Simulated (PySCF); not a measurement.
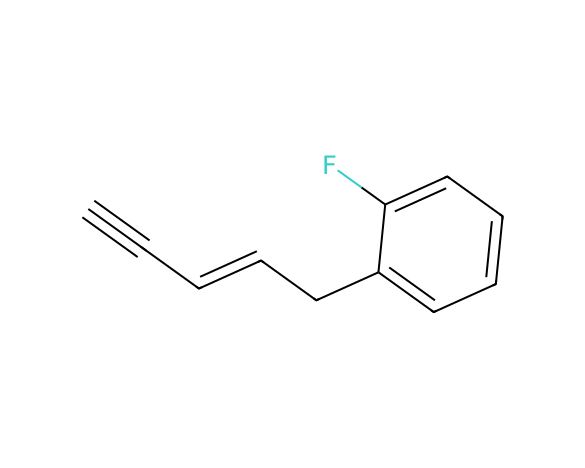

The geometry was computed by an optimisation with PBE0-D3(BJ)/def2-SVP. No frequency run is at hand to confirm it as a minimum. Method: PBE0/pcSseg-1 in methanol (IEF-PCM) (PySCF 2.14.0).

What does the calculation give?

The species is C₁₁H₉F (`C#C/C=C/Cc1ccccc1F`).
- dipole moment: 1.45 D
- HOMO energy (Kohn–Sham orbital): −6.97 eV
- LUMO energy (Kohn–Sham orbital): −0.97 eV
- HOMO–LUMO gap: 6.00 eV

Cost: the PBE0/pcSseg-1 NMR shielding run behind this (21 atoms in its input) took 2.5 min on one thread (processor not recorded).
